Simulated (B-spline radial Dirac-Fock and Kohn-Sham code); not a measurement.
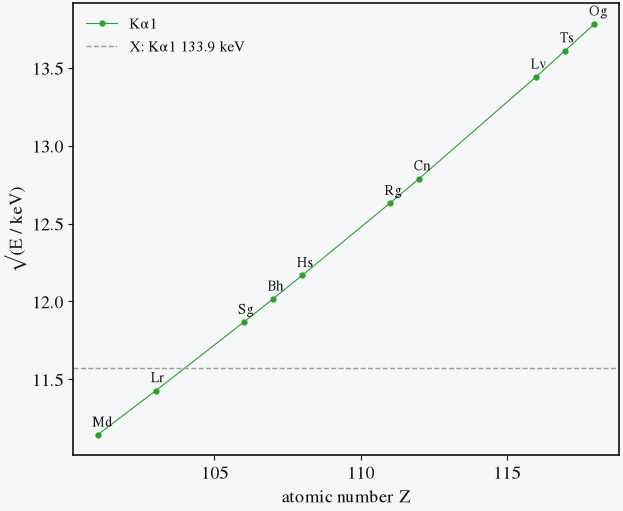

A Moseley plot: square roots of X-ray line energies of free neutral atoms against atomic number. The calculation used Dirac–Fock ΔSCF (average of configuration, Fermi nucleus, Breit and QED terms, no correlation) (a radial B-spline solver).

Q: The dashed line marks the Kα1 energy of an element X that is left out of the plot. Which element is it?

A: Rutherfordium, Z = 104: Kα1 = 133.9 keV falls between Lr (130.6 keV) and Sg (140.8 keV), and √E is nearly linear in Z.
